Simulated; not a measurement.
**A substitution series on Si: H to NH2**

Gas-phase molecules. On one Si centre that keeps CH3, n of the H ligands are replaced by NH2. The dipole moment y in D at wB97M-V/def2-TZVPP. Shapes: PBE0-D4/def2-TZVP. Flexible molecules stand in one conformer, not always the lowest. Programs: an electronic-structure code.

| molecule | n | y (D) |
| --- | --- | --- |
| SiH3(CH3) | 0 | 0.81 |
| SiH2(CH3)(NH2) | 1 | 1.52 |
| SiH(CH3)(NH2)2 | 2 | ? |
| Si(CH3)(NH2)3 | 3 | 0.81 |

Q: Fit y = c + s·n to the known rows and predict SiH(CH3)(NH2)2.

A: 
1. Means of the 3 rows: n = 1.33333, y = 1.047.
2. Σ(Δn)² = 4.6667, Σ(Δn·Δy) = -0.23667, so the slope is -0.23667/4.6667 = -0.050715.
3. Intercept: 1.047 − (-0.050715) × 1.33333 = 1.115. The largest residual of the fit is 0.46.
4. SiH(CH3)(NH2)2: 1.115 + (-0.050715) × 2 = 1.01 D.

The run gave 0.52 D, so the prediction is off by +0.49 D, about the largest residual. The steps per swap are uneven (+0.71, -1.00, +0.29), so a line is a poor model. Dipoles add as vectors. Other levels give for SiH(CH3)(NH2)2: PBE-D4/def2-TZVPP 0.57; B3LYP-D4/def2-TZVPP 0.50 D. The series isn't monotonic at this level.

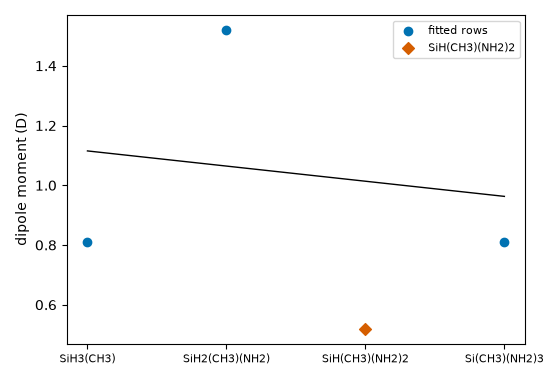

The fitted line, with the withheld member.

Timing: 12 timed runs behind this (inputs of 8 to 14 atoms) took 0.75 to 11 s of wall time each (median 3.3 s), on 2 to 4 threads of Arm Neoverse V2 or Intel Xeon at 2.8 GHz (where recorded). Some hosts were shared, so the times are rough. The program was a development build.
